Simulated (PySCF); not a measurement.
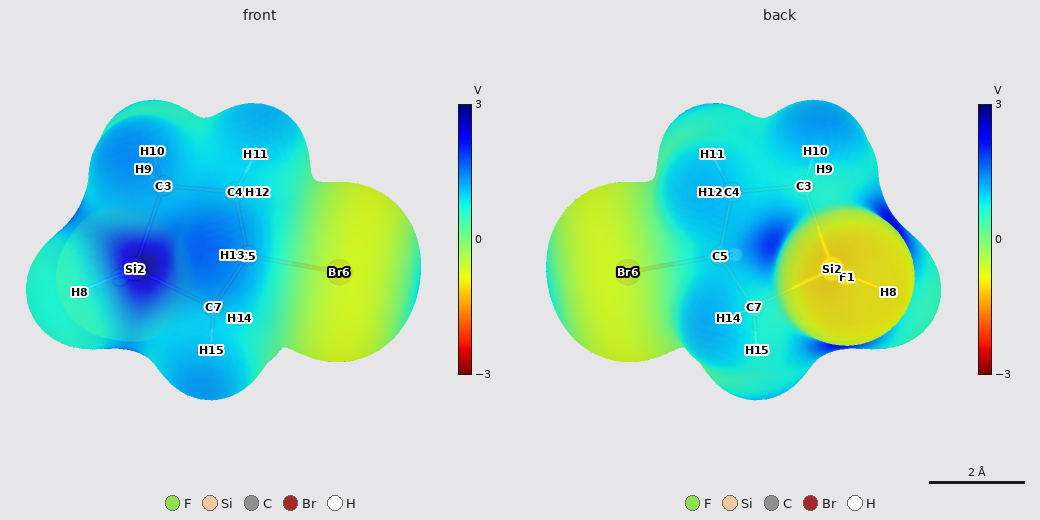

The picture shows: C$_{4}$H$_{8}$BrFSi. The electrostatic potential painted on the density surface at 0.004 e/bohr³, seen from the front and from behind; the colour scale runs from red (negative) to blue (positive).

Geometry: GFN2-xTB.

Theory: PBE0/def2-SVPD, SCF density, gas phase in PySCF.

```yaml
atoms:
  - { symbol: F, position_ang: [-2.4674, -0.6276, -1.1508] }
  - { symbol: Si, position_ang: [-1.5838, -0.1692, 0.1216] }
  - { symbol: C, position_ang: [-0.4964, 1.3381, -0.2870] }
  - { symbol: C, position_ang: [0.9051, 0.7537, -0.5129] }
  - { symbol: C, position_ang: [1.0783, -0.3923, 0.4734] }
  - { symbol: Br, position_ang: [2.7967, -1.3149, 0.1657] }
  - { symbol: C, position_ang: [-0.1004, -1.3425, 0.3428] }
  - { symbol: H, position_ang: [-2.5249, -0.0574, 1.2190] }
  - { symbol: H, position_ang: [-0.4702, 2.0415, 0.5453] }
  - { symbol: H, position_ang: [-0.8211, 1.8982, -1.1616] }
  - { symbol: H, position_ang: [1.6858, 1.5055, -0.3844] }
  - { symbol: H, position_ang: [0.9806, 0.3605, -1.5293] }
  - { symbol: H, position_ang: [1.1503, -0.0068, 1.4927] }
  - { symbol: H, position_ang: [0.0189, -1.9599, -0.5502] }
  - { symbol: H, position_ang: [-0.1558, -2.0189, 1.1937] }
```

Question: Describe the electrostatic potential map.

Answer: The most negative region (about −1.0 V) lies over F1, the most positive (about +2.5 V) over Si2. Br6 shows a σ-hole: about +0.9 V at the tip opposite its bond, against about −0.6 V on its flanks.

Question: How polar is the molecule by this calculation?

Answer: Its dipole moment is 2.23 D.

The TDDFT PBE0/def2-SVPD run behind this (15 atoms in its input) took 3.2 min on one thread of Intel Xeon at 2.5 GHz, with a peak memory of 0.93 GiB. The host was shared with other jobs.
